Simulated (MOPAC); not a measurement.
# Run report: CH3AlI2, geometry relaxation

System: CH3AlI2, SMILES [CH3][Al]([I])[I].
Method: PM6-D3, closed shell, dispersion D3 (MOPAC 23.2.5).

The atoms were displaced at random from an optimised geometry.

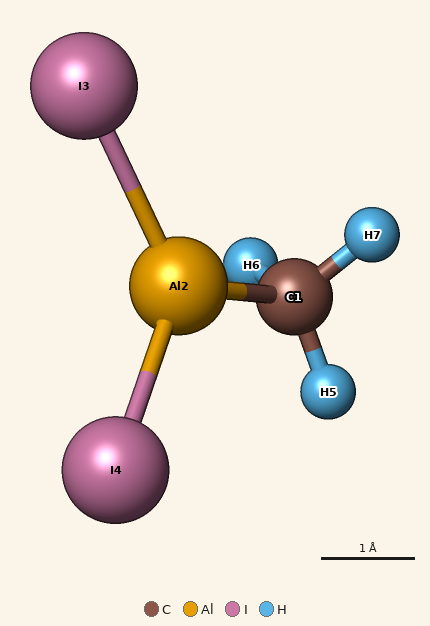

**Figure 1.** The starting structure (ball-and-stick view, seen at a tilt; atoms are numbered from 1 in the order of the input). Sticks mark near contacts. Bond lengths as drawn: Al–C 1.94 Å, Al–I 2.47 to 2.48 Å and C–H 1.08 to 1.10 Å.

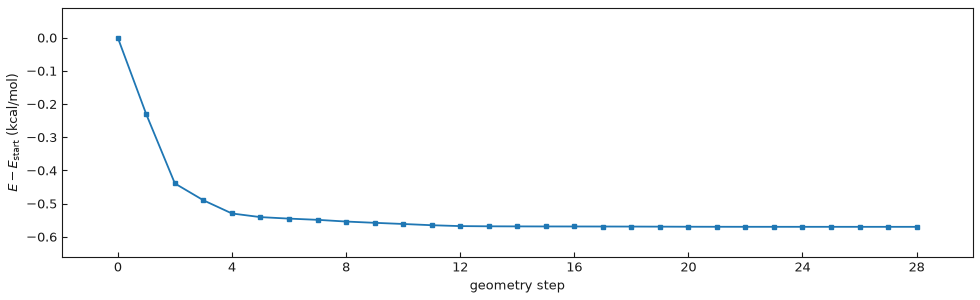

**Figure 2.** Progress of the relaxation, step by step (steps are counted from 0).

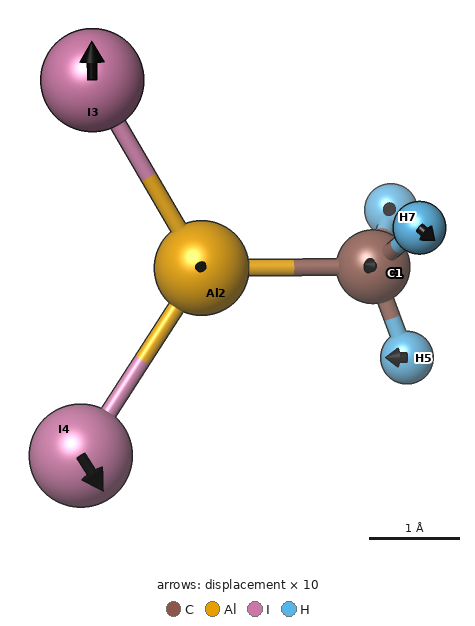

**Figure 3.** The starting structure with the displacements as black arrows, magnified 10 times (ball-and-stick view, seen at a tilt). The two geometries are laid on each other by the best rigid fit. The atom that moves furthest after the best rigid fit is I4 (0.048 Å). By element the largest moves are I 0.048 Å, H 0.025 Å, C 0.016 Å, Al 0.009 Å. Distances before and after: Al2–I3 2.471 → 2.505 Å, Al2–I4 2.480 → 2.504 Å, C1–H6 1.077 → 1.096 Å, C1–Al2 1.944 → 1.933 Å. The energy falls by 0.57 kcal/mol in 28 geometry steps. Largest force component: 0.6 eV/Å at the start, 0.00023 eV/Å at the end. (Atoms are counted from 1 in the order of the input.)

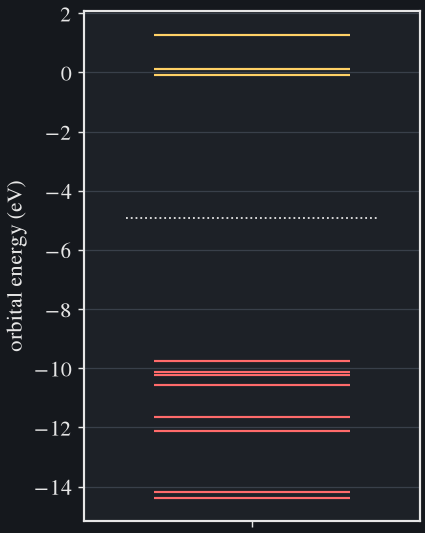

**Figure 4.** Orbital energies near the frontier; the dotted line parts filled from empty levels, and levels within 0.02 eV of each other stand side by side. Highest filled −9.75 eV, lowest empty −0.10 eV, 9.65 eV apart.

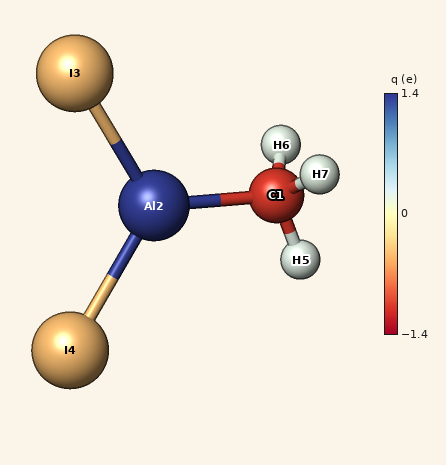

**Figure 5.** Mulliken charges, as the colour of each atom (ball-and-stick view, seen at a tilt; atoms are numbered from 1 in the order of the input). By element: C −1.07, Al +1.35, I −0.45 and H +0.21 e.

The input that produced these results follows, with the program's output.

**Input (ch3ali2.mop)**
```
PM6-D3 CYCLES=300 GNORM=0.02 PRECISE DISP MULLIK THREADS=1 AUX(PRECISION=6)
job CH3AlI2

C     -0.100923     1.023833    -0.063749
Al     0.091354    -0.908455     0.030461
I      1.979304    -1.948127     1.238990
I     -1.544366    -2.455179    -1.010914
H     -0.981399     1.309876    -0.649266
H     -0.172845     1.436897     0.928207
H      0.802001     1.430031    -0.526375
```

Launched with:
```bash
mopac ch3ali2.mop
```

**Output**
```
MOPAC v23.2.5
PM6-D3 CALCULATION RESULTS

 *  PM6-D3     - CORRECT DISPERSION USING D3 METHOD
 *  PRECISE    - TIGHTER CRITERIA TO BE USED
 *  THREADS=1  - MULTI-THREADING NOT USED
 *  CYCLES=    - DO A MAXIMUM OF 300 STEPS
 *  GNORM      - EXIT WHEN GRADIENT NORM DROPS BELOW 0.020
 *  AUX        - OUTPUT AUXILIARY INFORMATION
 *  DISP       - PRINT DISPERSION AND HYDROGEN BOND ENERGIES
 *  MULLIK     - THE MULLIKEN ANALYSIS TO BE PERFORMED
PM6-D3 CYCLES=300 GNORM=0.02 PRECISE DISP MULLIK THREADS=1 AUX(PRECISION=6)
 job CH3AlI2

   ATOM   CHEMICAL          X               Y               Z
  NUMBER   SYMBOL      (ANGSTROMS)     (ANGSTROMS)     (ANGSTROMS)

     1       C         -0.10092300  *   1.02383300  *  -0.06374900  *
     2      Al          0.09135400  *  -0.90845500  *   0.03046100  *
     3       I          1.97930400  *  -1.94812700  *   1.23899000  *
     4       I         -1.54436600  *  -2.45517900  *  -1.01091400  *
     5       H         -0.98139900  *   1.30987600  *  -0.64926600  *
     6       H         -0.17284500  *   1.43689700  *   0.92820700  *
     7       H          0.80200100  *   1.43003100  *  -0.52637500  *

          CARTESIAN COORDINATES

    NO.       ATOM           X           Y           Z

     1         C         -0.1009      1.0238     -0.0637
     2        Al          0.0914     -0.9085      0.0305
     3         I          1.9793     -1.9481      1.2390
     4         I         -1.5444     -2.4552     -1.0109
     5         H         -0.9814      1.3099     -0.6493
     6         H         -0.1728      1.4369      0.9282
     7         H          0.8020      1.4300     -0.5264

           Empirical Formula: C H3 Al I2  =     7 atoms

      MOLECULAR POINT GROUP   :   Cs

      RHF CALCULATION, NO. OF DOUBLY OCCUPIED LEVELS = 12

          Geometry optimization using EF

          DIAGONAL MATRIX USED AS START HESSIAN

 CYCLE:     1 TIME:   0.008 TIME LEFT:  2.00D  GRAD.:    28.282 HEAT: -41.76139
 CYCLE:     2 TIME:   0.008 TIME LEFT:  2.00D  GRAD.:    22.975 HEAT: -41.99264
 CYCLE:     3 TIME:   0.000 TIME LEFT:  2.00D  GRAD.:    12.075 HEAT: -42.20047
 CYCLE:     4 TIME:   0.008 TIME LEFT:  2.00D  GRAD.:     8.409 HEAT: -42.25117
 CYCLE:     5 TIME:   0.000 TIME LEFT:  2.00D  GRAD.:     2.685 HEAT: -42.29089
 CYCLE:     6 TIME:   0.008 TIME LEFT:  2.00D  GRAD.:     1.937 HEAT: -42.30187
 CYCLE:     7 TIME:   0.000 TIME LEFT:  2.00D  GRAD.:     1.685 HEAT: -42.30637
 CYCLE:     8 TIME:   0.008 TIME LEFT:  2.00D  GRAD.:     1.374 HEAT: -42.31004
 CYCLE:     9 TIME:   0.000 TIME LEFT:  2.00D  GRAD.:     1.585 HEAT: -42.31521
 CYCLE:    10 TIME:   0.000 TIME LEFT:  2.00D  GRAD.:     1.872 HEAT: -42.31902
 CYCLE:    11 TIME:   0.008 TIME LEFT:  2.00D  GRAD.:     1.555 HEAT: -42.32255
 CYCLE:    12 TIME:   0.000 TIME LEFT:  2.00D  GRAD.:     1.205 HEAT: -42.32627
 CYCLE:    13 TIME:   0.000 TIME LEFT:  2.00D  GRAD.:     0.749 HEAT: -42.32893
 CYCLE:    14 TIME:   0.008 TIME LEFT:  2.00D  GRAD.:     0.452 HEAT: -42.32957
 CYCLE:    15 TIME:   0.000 TIME LEFT:  2.00D  GRAD.:     0.308 HEAT: -42.32984
 CYCLE:    16 TIME:   0.000 TIME LEFT:  2.00D  GRAD.:     0.261 HEAT: -42.32998
 CYCLE:    17 TIME:   0.008 TIME LEFT:  2.00D  GRAD.:     0.247 HEAT: -42.33008
 CYCLE:    18 TIME:   0.000 TIME LEFT:  2.00D  GRAD.:     0.263 HEAT: -42.33019
 CYCLE:    19 TIME:   0.000 TIME LEFT:  2.00D  GRAD.:     0.309 HEAT: -42.33035
 CYCLE:    20 TIME:   0.008 TIME LEFT:  2.00D  GRAD.:     0.339 HEAT: -42.33058
 CYCLE:    21 TIME:   0.000 TIME LEFT:  2.00D  GRAD.:     0.286 HEAT: -42.33086
 CYCLE:    22 TIME:   0.000 TIME LEFT:  2.00D  GRAD.:     0.197 HEAT: -42.33098
 CYCLE:    23 TIME:   0.008 TIME LEFT:  2.00D  GRAD.:     0.178 HEAT: -42.33108
 CYCLE:    24 TIME:   0.000 TIME LEFT:  2.00D  GRAD.:     0.100 HEAT: -42.33110
 CYCLE:    25 TIME:   0.000 TIME LEFT:  2.00D  GRAD.:     0.057 HEAT: -42.33112
 CYCLE:    26 TIME:   0.008 TIME LEFT:  2.00D  GRAD.:     0.044 HEAT: -42.33112
 CYCLE:    27 TIME:   0.000 TIME LEFT:  2.00D  GRAD.:     0.040 HEAT: -42.33114
 CYCLE:    28 TIME:   0.000 TIME LEFT:  2.00D  GRAD.:     0.030 HEAT: -42.33114
 CYCLE:    29 TIME:   0.008 TIME LEFT:  2.00D  GRAD.:     0.012 HEAT: -42.33114

     GRADIENT =  0.01184 IS LESS THAN CUTOFF =  0.02000

 -------------------------------------------------------------------------------
 PM6-D3 CYCLES=300 GNORM=0.02 PRECISE DISP MULLIK THREADS=1 AUX(PRECISION=6)
 job CH3AlI2

     GEOMETRY OPTIMISED USING EIGENVECTOR FOLLOWING (EF).
     SCF FIELD WAS ACHIEVED

                              PM6-D3 CALCULATION

          FINAL HEAT OF FORMATION =        -42.33114 KCAL/MOL =    -177.11350 KJ/MOL

          TOTAL ENERGY            =     -16485.35380 KCAL/MOL = ELECTRONIC ENERGY + CORE-CORE REPULSION
          ENERGY OF ATOMS         =      16444.72033 KCAL/MOL
                              SUM =        -40.63347 KCAL/MOL
          DISPERSION ENERGY       =         -1.69768 KCAL/MOL
                              SUM =        -42.33114 KCAL/MOL = FINAL HEAT OF FORMATION

          TOTAL ENERGY            =       -714.87260 EV
          ELECTRONIC ENERGY       =      -1656.80865 EV
          CORE-CORE REPULSION     =        941.93605 EV
          COSMO AREA              =        157.29 SQUARE ANGSTROMS
          COSMO VOLUME            =        155.68 CUBIC ANGSTROMS

          GRADIENT NORM           =          0.01184          =       0.00448 PER ATOM
          IONIZATION POTENTIAL    =          9.745044 EV
          HOMO LUMO ENERGIES (EV) =         -9.745 -0.102
          NO. OF FILLED LEVELS    =         12
          MOLECULAR WEIGHT        =        295.8252         POINT GROUP:  Cs

          MOLECULAR DIMENSIONS (Angstroms)

            Atom       Atom       Distance
            H     5    I     3     4.80070
            I     4    H     7     4.47817
            I     4    H     6     1.73625

          SCF CALCULATIONS        =         32

          WALL-CLOCK TIME         =      0.094 SECONDS
          COMPUTATION TIME        =      0.090 SECONDS

   ATOM   CHEMICAL          X               Y               Z
  NUMBER   SYMBOL      (ANGSTROMS)     (ANGSTROMS)     (ANGSTROMS)

     1       C         -0.10062070  *   1.00431519  *  -0.07259397  *
     2      Al          0.08857152  *  -0.91665025  *   0.03763940  *
     3       I          2.01756828  *  -1.94252898  *   1.26290052  *
     4       I         -1.57781529  *  -2.44775545  *  -1.03351701  *
     5       H         -0.98902555  *   1.27290793  *  -0.65231314  *
     6       H         -0.18800570  *   1.42825187  *   0.93377352  *
     7       H          0.78411236  *   1.43930890  *  -0.55017324  *

                             CARTESIAN COORDINATES

   1    C       -0.100620696     1.004315186    -0.072593966
   2   Al        0.088571520    -0.916650247     0.037639400
   3    I        2.017568281    -1.942528985     1.262900516
   4    I       -1.577815289    -2.447755449    -1.033517007
   5    H       -0.989025553     1.272907933    -0.652313137
   6    H       -0.188005703     1.428251869     0.933773519
   7    H        0.784112361     1.439308896    -0.550173243

           Empirical Formula: C H3 Al I2  =     7 atoms

      MOLECULAR POINT GROUP   :   Cs

                  EIGENVALUES
 -24.82033 -19.98032 -19.78960 -15.89494 -14.37006 -14.18092 -12.12045 -11.63800
 -10.55957 -10.21971 -10.11577  -9.74504  -0.10193   0.11658   1.26888   3.49724
   5.66469   5.75786   6.73135  95.34414  96.36905  97.33656  97.82637  98.03638
 111.87772 112.40606 112.45018 112.83143 112.90805 113.02773 113.42602 113.98483
 114.62357 114.77649

              NET ATOMIC CHARGES AND DIPOLE CONTRIBUTIONS

  ATOM NO.   TYPE          CHARGE      No. of ELECS.   s-Pop       p-Pop       d-Pop
    1          C          -0.708448        4.7084     1.11200     3.59645
    2         Al           0.672048        2.3280     0.94985     1.32984     0.04827
    3          I          -0.252785        7.2528     1.98106     5.26915     0.00257
    4          I          -0.250482        7.2505     1.98102     5.26689     0.00258
    5          H           0.179234        0.8208     0.82077
    6          H           0.180227        0.8198     0.81977
    7          H           0.180205        0.8198     0.81979
 DIPOLE           X         Y         Z       TOTAL
 POINT-CHG.    -0.259     2.505    -0.151     2.523
 HYBRID         0.061    -0.448     0.037     0.454
 SUM           -0.198     2.057    -0.114     2.070

          ATOMIC ORBITAL ELECTRON POPULATIONS

     Atom    s        px        py        pz      x^2-y^2     xz        z^2       yz        xy
    1  C   1.11200   1.18563   1.22720   1.18363
    2 Al   0.94985   0.42530   0.63700   0.26754   0.01429   0.00628   0.00666   0.00889   0.01215
    3  I   1.98106   1.59755   1.87329   1.79831   0.00046   0.00095   0.00017   0.00030   0.00069
    4  I   1.98102   1.68842   1.74676   1.83171   0.00028   0.00061   0.00021   0.00046   0.00101
    5  H   0.82077
    6  H   0.81977
    7  H   0.81979

           MULLIKEN POPULATION ANALYSIS

        MULLIKEN POPULATIONS AND CHARGES

      NO.  ATOM   POPULATION      CHARGE
        1    C     5.069881     -1.069881
        2   Al     1.646959      1.353041
        3    I     7.454163     -0.454163
        4    I     7.452362     -0.452362
        5    H     0.791422      0.208578
        6    H     0.792626      0.207374
        7    H     0.792586      0.207414

 *                    *
 * JOB ENDED NORMALLY *
 *                    *

 TOTAL JOB TIME:             0.09 SECONDS

 == MOPAC DONE ==
```

**Trajectory as extended XYZ (Å, eV, eV/Å), 14 of the 29 frames kept, from step=0 to step=28**
```
7
Properties=species:S:1:pos:R:3:forces:R:3 step=0 energy=-1.81095
C    -0.1009    1.0238   -0.0637    0.1049  -0.4344  -0.3640
Al    0.0914   -0.9085    0.0305   -0.2658   0.5956  -0.0658
I     1.9793   -1.9481    1.2390    0.4575  -0.1937   0.2793
I    -1.5444   -2.4552   -1.0109   -0.2910  -0.2069  -0.1998
H    -0.9814    1.3099   -0.6493    0.0588  -0.0501   0.0339
H    -0.1728    1.4369    0.9282   -0.0970   0.1637   0.4224
H     0.8020    1.4300   -0.5264    0.0325   0.1257  -0.1059
7
Properties=species:S:1:pos:R:3:forces:R:3 step=2 energy=-1.82999
C    -0.0981    1.0238   -0.0622    0.0889   0.1429  -0.3099
Al    0.0819   -0.8901    0.0245    0.0409  -0.2791   0.1152
I     1.9967   -1.9516    1.2505    0.0143   0.0312  -0.0035
I    -1.5580   -2.4612   -1.0198   -0.0651  -0.0087  -0.0553
H    -0.9812    1.3077   -0.6493    0.0588  -0.0033   0.0659
H    -0.1761    1.4404    0.9411   -0.0271   0.0728   0.1309
H     0.8021    1.4394   -0.5425   -0.1107   0.0442   0.0566
7
Properties=species:S:1:pos:R:3:forces:R:3 step=4 energy=-1.83391
C    -0.0949    1.0249   -0.0688    0.0035  -0.0463   0.0044
Al    0.0817   -0.8976    0.0356   -0.0383  -0.0091  -0.0191
I     2.0001   -1.9494    1.2512    0.0550  -0.0004   0.0365
I    -1.5620   -2.4610   -1.0239   -0.0285   0.0254  -0.0167
H    -0.9806    1.3086   -0.6467    0.0312  -0.0196   0.0081
H    -0.1770    1.4426    0.9408   -0.0040   0.0144  -0.0043
H     0.7997    1.4452   -0.5419   -0.0190   0.0355  -0.0088
7
Properties=species:S:1:pos:R:3:forces:R:3 step=6 energy=-1.83458
C    -0.0932    1.0213   -0.0687   -0.0291   0.0155  -0.0027
Al    0.0796   -0.9013    0.0361    0.0229  -0.0147   0.0016
I     2.0053   -1.9478    1.2544   -0.0021   0.0202   0.0025
I    -1.5667   -2.4601   -1.0271   -0.0120   0.0332  -0.0037
H    -0.9792    1.3060   -0.6460    0.0225  -0.0302   0.0021
H    -0.1776    1.4442    0.9388    0.0059  -0.0130   0.0014
H     0.7969    1.4502   -0.5430   -0.0082  -0.0112  -0.0012
7
Properties=species:S:1:pos:R:3:forces:R:3 step=9 energy=-1.83513
C    -0.0945    1.0137   -0.0681    0.0154  -0.0270   0.0037
Al    0.0829   -0.9094    0.0368    0.0045   0.0102  -0.0027
I     2.0108   -1.9436    1.2581    0.0064   0.0026   0.0064
I    -1.5731   -2.4559   -1.0309    0.0051   0.0309   0.0055
H    -0.9765    1.2903   -0.6505   -0.0491   0.0058  -0.0080
H    -0.1773    1.4378    0.9384   -0.0161  -0.0131   0.0074
H     0.7917    1.4469   -0.5429    0.0338  -0.0095  -0.0124
7
Properties=species:S:1:pos:R:3:forces:R:3 step=11 energy=-1.83544
C    -0.0958    1.0071   -0.0686    0.0171   0.0072  -0.0139
Al    0.0852   -0.9144    0.0366    0.0002  -0.0116  -0.0006
I     2.0138   -1.9409    1.2602    0.0185  -0.0109   0.0126
I    -1.5762   -2.4521   -1.0326   -0.0027   0.0101  -0.0012
H    -0.9795    1.2802   -0.6519   -0.0260   0.0121   0.0083
H    -0.1790    1.4294    0.9389   -0.0169  -0.0018  -0.0047
H     0.7910    1.4403   -0.5443    0.0100  -0.0052  -0.0006
7
Properties=species:S:1:pos:R:3:forces:R:3 step=13 energy=-1.83558
C    -0.0961    1.0039   -0.0701   -0.0030   0.0042  -0.0023
Al    0.0858   -0.9176    0.0368    0.0093  -0.0062  -0.0007
I     2.0167   -1.9396    1.2622    0.0048  -0.0083   0.0041
I    -1.5788   -2.4500   -1.0342   -0.0024   0.0019  -0.0004
H    -0.9833    1.2770   -0.6495    0.0007   0.0046   0.0007
H    -0.1815    1.4248    0.9378   -0.0036   0.0058  -0.0011
H     0.7911    1.4365   -0.5457   -0.0059  -0.0021  -0.0001
7
Properties=species:S:1:pos:R:3:forces:R:3 step=15 energy=-1.83560
C    -0.0966    1.0038   -0.0702   -0.0011  -0.0025   0.0013
Al    0.0862   -0.9181    0.0366    0.0042   0.0037   0.0002
I     2.0174   -1.9396    1.2627    0.0000  -0.0059   0.0005
I    -1.5793   -2.4498   -1.0345    0.0023   0.0044   0.0020
H    -0.9838    1.2775   -0.6491   -0.0003  -0.0006  -0.0020
H    -0.1821    1.4254    0.9373   -0.0015   0.0012  -0.0006
H     0.7905    1.4362   -0.5460   -0.0036  -0.0003  -0.0014
7
Properties=species:S:1:pos:R:3:forces:R:3 step=17 energy=-1.83561
C    -0.0974    1.0036   -0.0704    0.0039   0.0005  -0.0012
Al    0.0868   -0.9181    0.0366   -0.0019   0.0017   0.0011
I     2.0175   -1.9399    1.2628    0.0003  -0.0053   0.0001
I    -1.5793   -2.4495   -1.0345    0.0038   0.0047   0.0023
H    -0.9842    1.2775   -0.6497   -0.0028  -0.0036  -0.0007
H    -0.1829    1.4260    0.9369   -0.0019  -0.0008  -0.0006
H     0.7896    1.4358   -0.5466   -0.0012   0.0027  -0.0010
7
Properties=species:S:1:pos:R:3:forces:R:3 step=19 energy=-1.83563
C    -0.0990    1.0036   -0.0712    0.0061   0.0055  -0.0042
Al    0.0874   -0.9175    0.0374   -0.0035  -0.0041   0.0007
I     2.0176   -1.9409    1.2628    0.0006  -0.0033   0.0006
I    -1.5787   -2.4486   -1.0341    0.0012   0.0014   0.0009
H    -0.9858    1.2761   -0.6513   -0.0046  -0.0050   0.0018
H    -0.1849    1.4269    0.9356   -0.0018   0.0003  -0.0005
H     0.7872    1.4360   -0.5485    0.0019   0.0052   0.0008
7
Properties=species:S:1:pos:R:3:forces:R:3 step=22 energy=-1.83565
C    -0.1002    1.0043   -0.0726   -0.0020  -0.0033   0.0019
Al    0.0878   -0.9168    0.0384    0.0045   0.0033  -0.0012
I     2.0177   -1.9423    1.2628   -0.0018   0.0002   0.0000
I    -1.5779   -2.4479   -1.0337   -0.0011  -0.0005   0.0004
H    -0.9886    1.2730   -0.6523    0.0003   0.0009  -0.0010
H    -0.1875    1.4288    0.9336    0.0006  -0.0001   0.0002
H     0.7848    1.4386   -0.5502   -0.0004  -0.0005  -0.0003
7
Properties=species:S:1:pos:R:3:forces:R:3 step=24 energy=-1.83565
C    -0.1006    1.0042   -0.0725    0.0009   0.0009  -0.0009
Al    0.0883   -0.9167    0.0381    0.0001  -0.0008  -0.0003
I     2.0177   -1.9425    1.2628   -0.0001  -0.0002   0.0004
I    -1.5778   -2.4477   -1.0336   -0.0002  -0.0001   0.0004
H    -0.9889    1.2728   -0.6525   -0.0002   0.0001   0.0003
H    -0.1879    1.4288    0.9335   -0.0002  -0.0010   0.0000
H     0.7844    1.4385   -0.5503   -0.0003   0.0011   0.0001
7
Properties=species:S:1:pos:R:3:forces:R:3 step=26 energy=-1.83565
C    -0.1006    1.0043   -0.0726   -0.0001  -0.0004   0.0000
Al    0.0884   -0.9167    0.0378    0.0002   0.0005  -0.0001
I     2.0176   -1.9425    1.2629    0.0000  -0.0001   0.0002
I    -1.5778   -2.4478   -1.0336    0.0001   0.0003   0.0003
H    -0.9890    1.2727   -0.6523    0.0005   0.0007  -0.0003
H    -0.1879    1.4287    0.9336    0.0001  -0.0008   0.0001
H     0.7843    1.4391   -0.5501   -0.0008   0.0000  -0.0002
7
Properties=species:S:1:pos:R:3:forces:R:3 step=28 energy=-1.83565
C    -0.1006    1.0043   -0.0726    0.0000   0.0001  -0.0001
Al    0.0886   -0.9166    0.0376    0.0000  -0.0002  -0.0001
I     2.0176   -1.9425    1.2629    0.0000   0.0000   0.0000
I    -1.5778   -2.4478   -1.0335   -0.0001  -0.0001   0.0000
H    -0.9890    1.2729   -0.6523   -0.0002  -0.0002   0.0001
H    -0.1880    1.4283    0.9338    0.0000   0.0002   0.0000
H     0.7841    1.4393   -0.5502    0.0002   0.0001   0.0001
```

**Results in brief**

```csv
quantity,value
outcome,converged
total energy,−26.271083 hartree
dispersion energy,−0.002705 hartree
heat of formation,−42.33 kcal/mol
basis functions,34
largest force,0.000 eV/Å
HOMO,−9.74 eV
LUMO,−0.10 eV
dipole moment,2.07 D
hardware,"1 thread of Intel Xeon (Granite Rapids), 64 GiB of memory available, shared host"
peak memory,0.071 GiB
```

MOPAC's energies along a path are heats of formation.
